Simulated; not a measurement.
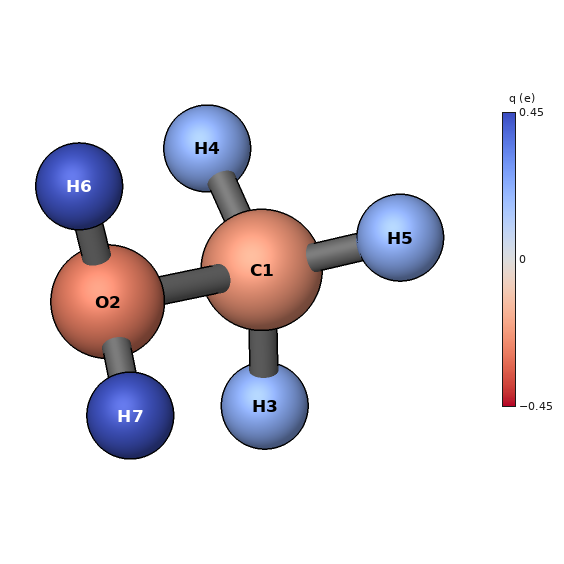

Atoms are coloured by their Mulliken charges. The species has charge +1 and is a spin singlet. Computed geometry: PBE0-D4/def2-TZVP optimisation. No frequency run is at hand to confirm it as a minimum. Level of theory: RKS PBE0-D4/def2-TZVP.

Which atom carries the highest charge (most positive or least negative)?

H6, H7 (0.43 e).

And the lowest?

O2 (−0.28 e).

Give the Mulliken charges atom by atom.

```json
{"atom": "C1", "value (e)": "−0.23"}
{"atom": "O2", "value (e)": "−0.28"}
{"atom": "H3", "value (e)": "0.22"}
{"atom": "H4", "value (e)": "0.22"}
{"atom": "H5", "value (e)": "0.21"}
{"atom": "H6", "value (e)": "0.43"}
{"atom": "H7", "value (e)": "0.43"}
```

Mulliken values depend strongly on the basis set and can even reverse the polarity of a bond.

Timing: the PBE0-D4/def2-TZVP relaxation behind this (7 atoms in its input) took 5.5 s of wall time on 2 threads of Arm Neoverse V1. The host was shared, so the time is rough. The program was a development build.
